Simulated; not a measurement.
# Bond angles in 76SiO₂–24K₂O (mol %) glass

A 76SiO₂–24K₂O (mol %) glass at 2.31 g/cm³. 114 atoms were held at 4000 K as a melt, then quenched to 300 K at 25 K/ps, with the pair potential of Pedone and co-workers (2006), and the energy was minimised.

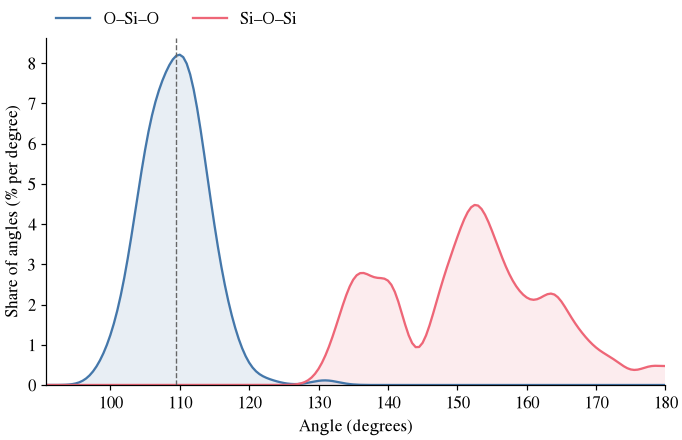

The O–Si–O angles average 109.4° with a standard deviation of 4.5°; every Si atom has four neighbours, and a regular tetrahedron has 109.5° (dashed). The Si–O–Si angles average 151.6° with a standard deviation of 11.2°. The order is thus within the units; the joints between them vary far more. The curves are smoothed by 2°.

Unless a measurement is named, the values are calculated.

Measured cost: 38 s on 4 threads of Arm Neoverse V1, shared host (SCF, PBE, K18Si29O67, 114 atoms, k-mesh 1×1×1, cutoff 420 eV).
